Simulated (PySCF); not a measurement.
**NMR shielding calculation, with input and output: C₅H₇FOS**

The run: NMR shielding calculation of C₅H₇FOS. Method and program: GIAO KT3/pcSseg-1 NMR shielding, non-relativistic, IEF-PCM acetone (PySCF 2.14.0).

The geometry comes from this level: GFN2-xTB. Figures and captions count atoms from 1; the log counts them from 0 in places.

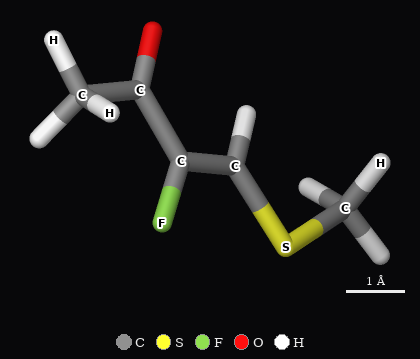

*The input geometry (stick view, seen at a tilt).*

Bond lengths as drawn: C–C 1.34 to 1.50 Å, C–F 1.35 Å, C–H 1.08 to 1.09 Å, C–O 1.21 Å and C–S 1.72 to 1.82 Å.

Input file
```
{"job": {"xc": "KT3", "basis": "pcSseg-1", "solvent": "acetone", "kind": "nmr", "pop": false}, "charge": 0, "multiplicity": 1}
C     -3.357223     0.257968     0.395827
S     -1.952841     1.306449    -0.091440
C     -0.681331     0.145897     0.012793
C      0.618694     0.372856    -0.238546
F      1.050031     1.601176    -0.613059
C      1.643423    -0.673013    -0.128816
C      3.042033    -0.228274    -0.454140
O      1.352535    -1.804684     0.202255
H     -3.203432    -0.109280     1.405783
H     -3.456982    -0.564923    -0.305110
H     -4.242286     0.884739     0.360170
H     -0.954917    -0.855526     0.305624
H      3.728690    -1.063508    -0.353073
H      3.074684     0.160422    -1.470445
H      3.334510     0.577690     0.216716
```

The first line tells a small driver script what to run in PySCF; the rest is the geometry in Å.

Launched with:
```bash
OMP_NUM_THREADS=1 python <driver script> task.json out
```

The program's output
```
coarse grid: 13568 points
cycle   1  E = -775.7938315630  dE =  1.008e+00  |g| = 1.048e+00  |ddm| = 3.642e+00
cycle   2  E = -774.8011554566  dE =  9.927e-01  |g| = 2.338e+00  |ddm| = 4.903e+00
cycle   3  E = -775.9617147164  dE = -1.161e+00  |g| = 3.914e-01  |ddm| = 4.341e+00
cycle   4  E = -775.9940081352  dE = -3.229e-02  |g| = 1.466e-01  |ddm| = 4.734e-01
cycle   5  E = -775.9974338327  dE = -3.426e-03  |g| = 6.597e-02  |ddm| = 1.610e-01
cycle   6  E = -775.9983650181  dE = -9.312e-04  |g| = 2.444e-02  |ddm| = 8.739e-02
cycle   7  E = -775.9985336130  dE = -1.686e-04  |g| = 7.184e-03  |ddm| = 3.370e-02
cycle   8  E = -775.9985440332  dE = -1.042e-05  |g| = 2.111e-03  |ddm| = 8.030e-03
cycle   9  E = -775.9985449025  dE = -8.693e-07  |g| = 6.167e-04  |ddm| = 2.347e-03
final grid: 128208 points
cycle  10  E = -776.0994370082  dE = -1.973e-04  |g| = 2.957e-02  |ddm| = 6.731e-02
cycle  11  E = -776.0989927215  dE =  4.443e-04  |g| = 5.827e-02  |ddm| = 7.519e-02
cycle  12  E = -776.0995568479  dE = -5.641e-04  |g| = 7.882e-03  |ddm| = 5.721e-02
cycle  13  E = -776.0995684559  dE = -1.161e-05  |g| = 2.115e-03  |ddm| = 8.612e-03
cycle  14  E = -776.0995691537  dE = -6.978e-07  |g| = 5.370e-04  |ddm| = 2.027e-03
cycle  15  E = -776.0995692294  dE = -7.570e-08  |g| = 1.051e-04  |ddm| = 6.002e-04
cycle  16  E = -776.0995692311  dE = -1.761e-09  |g| = 7.100e-05  |ddm| = 1.781e-04
cycle  17  E = -776.0995692325  dE = -1.386e-09  |g| = 1.550e-05  |ddm| = 9.260e-05
cycle  18  E = -776.0995692326  dE = -6.685e-11  |g| = 2.537e-06  |ddm| = 2.124e-05
```

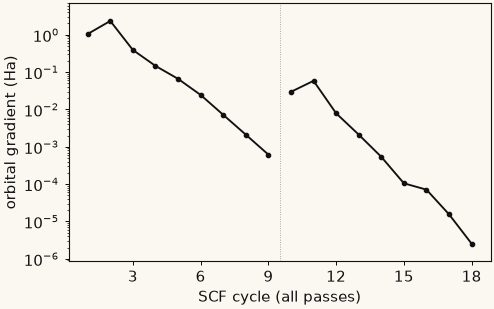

*Convergence of the self-consistent field: orbital gradient against the SCF cycle. The dotted line marks the change from a coarse to the final integration grid.*

The first 9 cycles use a coarse grid, the final grid takes over at cycle 10, and the field converges after 18 cycles in all.

```
converged SCF energy = -776.0995692326

GIAO shielding tensors (ppm)
atom      isotropic    diamagn.    paramagn.     s11        s22        s33       span
  0 C      161.588     249.794     -88.206    140.522    156.422    187.820     47.299
  1 S      483.884    1059.515    -575.631    346.129    487.465    618.058    271.929
  2 C       61.517     262.254    -200.737    -21.876     66.905    139.521    161.397
  3 C       32.453     254.564    -222.112    -39.281     64.659     71.981    111.262
  4 F      296.477     477.159    -180.682    226.449    288.870    374.112    147.662
  5 C        6.821     250.406    -243.585    -67.971     -5.635     94.069    162.041
  6 C      158.041     251.058     -93.018    140.353    146.647    187.122     46.768
  7 O     -175.804     407.040    -582.844   -605.170   -253.175    330.933    936.103
  8 H       28.958      29.997      -1.039     24.050     27.096     35.729     11.679
  9 H       28.969      29.902      -0.933     24.074     27.119     35.713     11.639
 10 H       29.421      27.104       2.317     24.666     26.555     37.043     12.377
 11 H       24.824      36.548     -11.724     20.715     23.006     30.752     10.037
 12 H       29.935      27.277       2.658     26.781     28.172     34.851      8.069
 13 H       29.144      28.972       0.171     25.509     29.110     32.812      7.302
 14 H       29.147      29.077       0.071     25.529     29.066     32.846      7.317
```

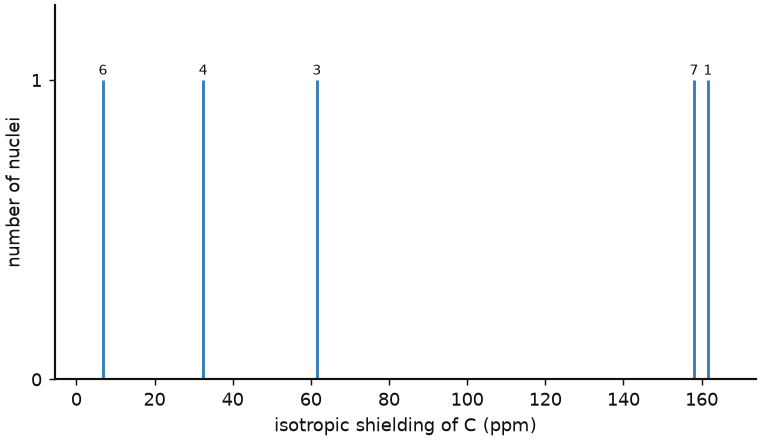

*Isotropic shieldings of the carbon nuclei in this fixed geometry, labelled by atom number; shielding grows to the right, so chemical shift grows to the left.*

The least shielded is C6 (6.8 ppm), the most shielded C1 (161.6 ppm).

Key numbers

```csv
quantity,value
outcome,converged
total energy,−776.099569 hartree
HOMO,−5.53 eV
LUMO,−2.48 eV
dipole moment,2.85 D
"isotropic shielding, C",6.8 to 161.6 ppm
"isotropic shielding, S",483.9 ppm
"isotropic shielding, F",296.5 ppm
"isotropic shielding, O",−175.8 ppm
"isotropic shielding, H",24.8 to 29.9 ppm
hardware,"1 CPU thread, shared host"
wall time,19 s
peak memory,0.86 GiB
```

Hardware used: one thread of Arm Neoverse V1. The machine was shared with other jobs.
